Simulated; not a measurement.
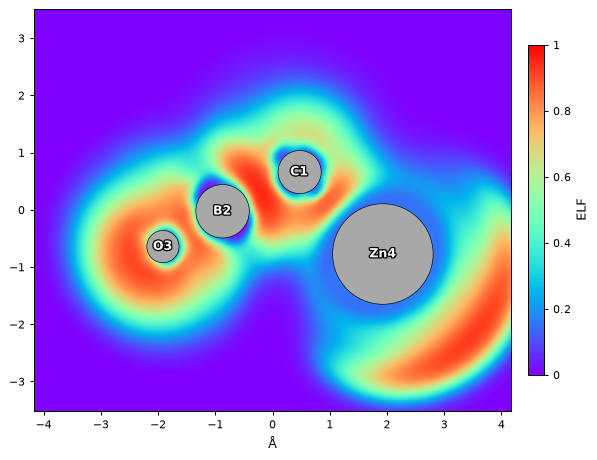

CH2BOZn (SMILES O=B[CH2][Zn]) (doublet). ELF on the plane of atoms B2, C1 and Zn4. Grey discs cover the atomic cores.

Geometry: PBE0-D3(BJ)/def2-SVP.

These are results of an electronic-structure code, isolated molecule in a Gaussian basis; Kohn-Sham density functional theory, functional PBE0, not measurements.

Input

```
crystal:
  periodic: [false, false, false]
  atoms:
    - {symbol: C, position_ang: [0.466606, 0.378265, -0.033222]}
    - {symbol: B, position_ang: [0.947651, -0.815982, -0.824534]}
    - {symbol: O, position_ang: [1.259072, -1.796481, -1.463734]}
    - {symbol: Zn, position_ang: [-1.562947, 0.259184, 0.148675]}
    - {symbol: H, position_ang: [0.679314, 1.332588, -0.539646]}
    - {symbol: H, position_ang: [0.871415, 0.396005, 0.990623]}
basis:
  gaussian: {orbitals: def2-TZVPD}
magnetization: {spin_polarized: true, initial_magnetization: 1}
output: {forces: true, orbitals: {seedname: orbitals}}
hamiltonian: {xc: {name: PBE0}}
```

Launched as:

```sh
dft run input.yaml --threads 2 --pin off --max-ram 4350MiB --events-out events.jsonl --progress --plain --runs-dir runs
```

> Describe what can be read from this map.

The plane passes through C, B, O and Zn nuclei.
B–O (1.21 Å): the ELF peaks at about 0.85 between the atoms (a short, strongly polar bond).
C–B (1.51 Å): the ELF peaks at about 0.95 between the atoms: localised, covalent bonding.
C–Zn (2.04 Å): the ELF peaks at about 0.85 in the valence shell of C, 0.6 Å from its nucleus, and is about 0.35 at the midpoint.
The ELF also peaks beside O3, away from the bonds: non-bonding electrons, paired or unpaired.

The run behind this (6 atoms in its input) took 6.6 s of wall time on 2 threads of Arm Neoverse V2. The host was shared, so the time is rough. The program was a development build.
